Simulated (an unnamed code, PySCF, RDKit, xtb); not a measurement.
# HfI2Cl2: ranking a sample of isomers, part 2 of 2

A sample of isomers of HfI2Cl2 is drawn. Aim: find which of them has the lowest free energy at 298.15 K, then its properties. The sample is small against all isomers, and the most stable one of this formula need not be in it. One structure proposed beforehand is put among the starts (marked given), to see whether the search confirms or beats it.

xtb, the unnamed code and PySCF; isolated molecules.

### 13 Density, orbitals and dipole (PBE0/def2-TZVPD)

input.yaml reads:

```yaml
basis:
  gaussian: {orbitals: def2-TZVPD}
crystal:
  periodic: [false, false, false]
  atoms:
    - {symbol: Cl, position_ang: [-0.160165, -0.642854, 2.274205]}
    - {symbol: Cl, position_ang: [1.946089, -1.091821, -0.859543]}
    - {symbol: Hf, position_ang: [0.064069, -0.066956, 0.035548]}
    - {symbol: I, position_ang: [-2.113262, -0.868630, -1.313083]}
    - {symbol: I, position_ang: [0.313269, 2.596562, -0.178526]}
hamiltonian: {xc: {name: PBE0}}
output: {forces: true, orbitals: {seedname: orbitals}}
```

On the command line:

```bash
$ dft run input.yaml --threads 2 --pin off --max-ram 5220MiB --events-out events.jsonl --progress --plain --runs-dir runs
```

Output, shortened:

```text
Warning: RAYON_NUM_THREADS=2 ignored (pool sized by the plan → 2); use --threads N
Functional definition: PBE0
  name "PBE0"
[...]
1973 factors; their error is unknown
[...]
mean field -42555.59923082 eV, -1563.8894265113 hartree, gradient 1.6e-5 eV, S^2 0.000000; 0 other end points of the search recorded, 0 dependent functions left out
[...]
reference -42555.59928165 eV, -1563.8894283793 hartree; 48, 48 occupied and 205, 205 virtual orbitals, 1973 factors
Total energy: -42555.59928165 eV, -1563.8894283793 hartree
Atom 0 at    -0.160165    -0.642854     2.274205 Å, force     0.023427     0.021450    -0.115725 eV/Å
Atom 1 at     1.946089    -1.091821    -0.859543 Å, force    -0.093815     0.046486     0.058730 eV/Å
Atom 2 at     0.064069    -0.066956     0.035548 Å, force     0.074982    -0.072360     0.060701 eV/Å
Atom 3 at    -2.113262    -0.868630    -1.313083 Å, force    -0.010994    -0.010196    -0.005901 eV/Å
Atom 4 at     0.313269     2.596562    -0.178526 Å, force     0.006401     0.014619     0.002195 eV/Å
Dipole moment:    -0.059987     0.057919    -0.048611 e Å
```

Run time: 21 s. Hardware: 2 threads of Arm Neoverse V1, shared host; peak memory 1.2 GiB.

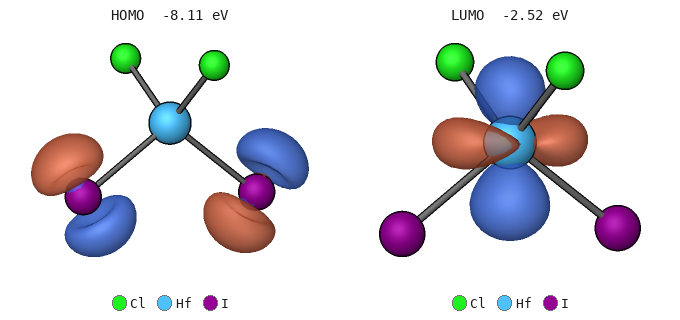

Frontier orbitals of this run, surfaces at ±0.2 Å^-3/2.

### 14 Electronic excitations (TD-PBE0/def2-SVPD)

An in-house driver calls PySCF's response routines at TD-PBE0/def2-SVPD; it has no typed input.

Output:

```text
coarse grid: 37528 points
cycle   1  E = -1550.4045788277  dE = -6.317e+01  |g| = 6.840e+00  |ddm| = 1.641e+01
cycle   2  E = -1459.8923208037  dE =  9.051e+01  |g| = 1.264e+01  |ddm| = 2.768e+01
cycle   3  E = -1562.7018702648  dE = -1.028e+02  |g| = 1.333e+00  |ddm| = 2.468e+01
cycle   4  E = -1552.4842387320  dE =  1.022e+01  |g| = 5.248e+00  |ddm| = 7.233e+00
cycle   5  E = -1563.4270521491  dE = -1.094e+01  |g| = 5.902e-01  |ddm| = 5.724e+00
cycle   6  E = -1563.5451492532  dE = -1.181e-01  |g| = 1.672e-01  |ddm| = 8.696e-01
cycle   7  E = -1563.5537370238  dE = -8.588e-03  |g| = 5.459e-02  |ddm| = 3.031e-01
cycle   8  E = -1563.5547074446  dE = -9.704e-04  |g| = 2.834e-02  |ddm| = 1.427e-01
cycle   9  E = -1563.5549814859  dE = -2.740e-04  |g| = 6.508e-03  |ddm| = 5.249e-02
cycle  10  E = -1563.5549976759  dE = -1.619e-05  |g| = 1.750e-03  |ddm| = 1.109e-02
cycle  11  E = -1563.5549986067  dE = -9.308e-07  |g| = 4.616e-04  |ddm| = 2.723e-03
final grid: 66960 points
cycle  12  E = -1563.5549026808  dE =  1.167e-07  |g| = 8.511e-04  |ddm| = 2.167e-03
cycle  13  E = -1563.5549016538  dE =  1.027e-06  |g| = 1.942e-03  |ddm| = 3.536e-03
cycle  14  E = -1563.5549029269  dE = -1.273e-06  |g| = 1.556e-04  |ddm| = 2.460e-03
cycle  15  E = -1563.5549029344  dE = -7.562e-09  |g| = 8.914e-06  |ddm| = 2.111e-04
cycle  16  E = -1563.5549029344  dE = -1.546e-11  |g| = 3.988e-06  |ddm| = 1.896e-05
converged SCF energy = -1563.5549029344

Static polarisability (au): isotropic 140.266, principal 123.173 137.214 160.411

Singlet excitations
state   eV       nm        f      main configurations
  1   4.3396    285.7   0.00166   H->L+1 0.95
  2   4.4160    280.8   0.00000   H-1->L 0.98
  3   4.4216    280.4   0.02997   H->L 0.76, H-2->L+1 0.21
  4   4.5492    272.5   0.00306   H-2->L 0.95
  5   4.6727    265.3   0.01279   H-1->L+1 0.79, H-3->L 0.14
  6   4.8861    253.7   0.07150   H-2->L+1 0.70, H->L 0.14
  7   4.9192    252.0   0.00000   H-3->L+1 0.66, H->L+4 0.33
  8   5.0311    246.4   0.00296   H->L+2 0.73, H-3->L 0.26

Triplet excitations (Tamm-Dancoff, eV): 3.9678 4.2189 4.2313
```

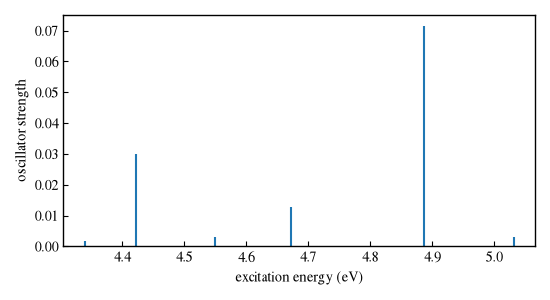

Vertical excitations as sticks.

The roots found:

```
excited state  energy (eV)  strength
            1        4.340    0.0017
            2        4.416    0.0000
            3        4.422    0.0300
            4        4.549    0.0031
            5        4.673    0.0128
            6        4.886    0.0715
            7        4.919    0.0000
            8        5.031    0.0030
```

### 15 The cation at the same geometry (PBE0/def2-TZVPD)

input.yaml reads:

```yaml
crystal:
  periodic: [false, false, false]
  atoms:
    - symbol: Cl
      position_ang: [-0.160165, -0.642854, 2.274205]
    - symbol: Cl
      position_ang: [1.946089, -1.091821, -0.859543]
    - symbol: Hf
      position_ang: [0.064069, -0.066956, 0.035548]
    - symbol: I
      position_ang: [-2.113262, -0.868630, -1.313083]
    - symbol: I
      position_ang: [0.313269, 2.596562, -0.178526]
basis:
  gaussian:
    orbitals: def2-TZVPD
hamiltonian:
  xc: {name: PBE0}
magnetization:
  spin_polarized: true
  initial_magnetization: 1
total_charge: 1
```

On the command line:

```bash
$ dft run input.yaml --threads 2 --pin off --max-ram 5220MiB --events-out events.jsonl --progress --plain --runs-dir runs
```

Output:

```text
Warning: RAYON_NUM_THREADS=2 ignored (pool sized by the plan → 2); use --threads N
[... 2 set-up lines as earlier in the session ...]
  parameter a = 0.25
  parameter kappa = 0.804
  parameter beta = 0.06672455060314922
  exchange = (1 - a)*pbe_x(kappa = kappa, mu = beta*pi^2/3) + a*exact_x
  correlation = pbe_c(beta = beta)
1973 factors; their error is unknown
mean field evaluation 1: about -42542.2547 eV, gradient 2.4e1 eV
mean field evaluation 2: about -42532.3090 eV, gradient 4.4e1 eV
mean field evaluation 4: about -42545.1866 eV, gradient 3.4e0 eV
mean field evaluation 8: about -42545.2762 eV, gradient 9.7e-2 eV
mean field evaluation 16: about -42545.8072 eV, gradient 9.1e-4 eV
mean field evaluation 32: about -42545.8072 eV, gradient 5.0e-5 eV
mean field evaluation 64: about -42545.4830 eV, gradient 6.0e-3 eV
mean field -42545.80715234 eV, -1563.5295742645 hartree, gradient 8.4e-6 eV, S^2 0.766289; 8 other end points of the search recorded, 0 dependent functions left out
reference -42545.80720159 eV, -1563.5295760744 hartree; 48, 47 occupied and 205, 206 virtual orbitals, 1973 factors
Total energy: -42545.80720159 eV, -1563.5295760744 hartree
```

Wall time 2.5 min (2 threads of Arm Neoverse V1, shared host); peak memory 2.1 GiB.

Difference from the parent: 9.79 eV.

### 16 The anion at the same geometry (PBE0/def2-TZVPD)

input.yaml reads:

```yaml
crystal:
  periodic: [false, false, false]
  atoms:
    - {symbol: Cl, position_ang: [-0.160165, -0.642854, 2.274205]}
    - {symbol: Cl, position_ang: [1.946089, -1.091821, -0.859543]}
    - {symbol: Hf, position_ang: [0.064069, -0.066956, 0.035548]}
    - {symbol: I, position_ang: [-2.113262, -0.868630, -1.313083]}
    - {symbol: I, position_ang: [0.313269, 2.596562, -0.178526]}
basis:
  gaussian:
    orbitals: def2-TZVPD
total_charge: -1
magnetization:
  spin_polarized: true
  initial_magnetization: 1
hamiltonian:
  xc: {name: PBE0}
scf:
  lower_state_search: "off"
```

On the command line:

```bash
$ dft run input.yaml --threads 2 --pin off --max-ram 5220MiB --events-out events.jsonl --progress --plain --runs-dir runs
```

Output, shortened:

```text
Warning: RAYON_NUM_THREADS=2 ignored (pool sized by the plan → 2); use --threads N
[... 2 set-up lines as earlier in the session ...]
[...]
1973 factors; their error is unknown
[...]
mean field -42556.71772938 eV, -1563.9305305753 hartree, gradient 2.5e-6 eV, S^2 0.753562; 0 other end points of the search recorded, 0 dependent functions left out
reference -42556.71778778 eV, -1563.9305327216 hartree; 49, 48 occupied and 204, 205 virtual orbitals, 1973 factors
Total energy: -42556.71778778 eV, -1563.9305327216 hartree
Checks for a lower state left out: stability, starts, cluster_reference, orbital_swaps, neighbouring_geometries, increment
```

Wall time 51 s (2 threads of Arm Neoverse V1, shared host); peak memory 1.9 GiB.

Parent less the species with the added electron: 1.12 eV.

### 17 The triplet at the same geometry (PBE0/def2-TZVPD)

input.yaml: that of step 16 with these lines changed.

```diff
@@ -9,11 +9,5 @@
 basis:
-  gaussian:
-    orbitals: def2-TZVPD
-total_charge: -1
-magnetization:
-  spin_polarized: true
-  initial_magnetization: 1
-hamiltonian:
-  xc: {name: PBE0}
-scf:
-  lower_state_search: "off"
+  gaussian: {orbitals: def2-TZVPD}
+hamiltonian: {xc: {name: PBE0}}
+magnetization: {spin_polarized: true, initial_magnetization: 2}
+total_charge: 0
```

On the command line:

```bash
$ dft run input.yaml --threads 2 --pin off --max-ram 5220MiB --events-out events.jsonl --progress --plain --runs-dir runs
```

Output, shortened:

```text
Warning: RAYON_NUM_THREADS=2 ignored (pool sized by the plan → 2); use --threads N
[... 7 set-up lines as earlier in the session ...]
1973 factors; their error is unknown
mean field evaluation 1: about -42549.3552 eV, gradient 1.7e1 eV
mean field evaluation 2: about -42542.0889 eV, gradient 3.4e1 eV
mean field evaluation 4: about -42550.9145 eV, gradient 3.3e0 eV
mean field evaluation 8: about -42551.0170 eV, gradient 2.3e-1 eV
mean field evaluation 16: about -42551.5493 eV, gradient 7.0e-3 eV
mean field evaluation 32: about -42551.5493 eV, gradient 1.0e-4 eV
mean field evaluation 64: about -42551.5466 eV, gradient 2.8e-1 eV
mean field -42551.54934106 eV, -1563.7405958079 hartree, gradient 7.2e-6 eV, S^2 2.006326; 8 other end points of the search recorded, 0 dependent functions left out
reference -42551.54940222 eV, -1563.7405980553 hartree; 49, 47 occupied and 204, 206 virtual orbitals, 1973 factors
Total energy: -42551.54940222 eV, -1563.7405980553 hartree
```

Run time: 2.6 min. Hardware: 2 threads of Arm Neoverse V1, shared host; peak memory 2.2 GiB.

It lies 4.05 eV above the singlet.

### 18 Summary of results

The summary covers parts 1 to 2.

| quantity | value |
| --- | --- |
| lowest structure found | [Cl][Hf]([Cl])([I])[I], singlet |
| next finalist | [Cl][Hf]([Cl])([I])[I] ‡, triplet, 72.4 kcal/mol higher in G |
| share at equilibrium, among the finalists | 100.0 % |
| funnel | 8 starts, 2 minima at GFN2-xTB, 4 screening runs, 3 relaxed, 2 ranked |
| dipole moment (PBE0/def2-TZVPD) | 0.46 D |
| HOMO energy (PBE0/def2-TZVPD) | -8.11 eV |
| LUMO energy (PBE0/def2-TZVPD) | -2.52 eV |
| HOMO–LUMO gap (PBE0/def2-TZVPD) | 5.59 eV |
| lowest excitation (TD-PBE0/def2-SVPD) | 4.34 eV (f = 0.002) |
| lowest triplet excitation, same level, Tamm-Dancoff | 3.97 eV |
| vertical ionisation energy | 9.79 eV |
| vertical electron affinity | 1.12 eV |
| vertical triplet less singlet | +4.05 eV |

The lowest structure found is `[Cl][Hf]([Cl])([I])[I]`. The margin of 72.4 kcal/mol over the next finalist is beyond the usual error of the last level; it says nothing of structures that weren't ranked. r2SCAN-D4/def2-SVP, PBE0-D4/def2-SVP, HF/def2-SVP and MP2/def2-SVP already put its bonding pattern lowest among the structures in one piece. Spin-orbit coupling, which matters for elements this heavy, is left out. The structure proposed beforehand is the winner. The search is not exhaustive (a finite list of starts, one conformer a finalist), so a lower isomer can't be ruled out. Only 1 drawn pattern was tried, so whole families of isomers are missing, and the result ranks this sample alone.

‡ marks the bonded skeleton alone, with all bonds drawn single: no Lewis structure was assigned that passes a check against the bond lengths.
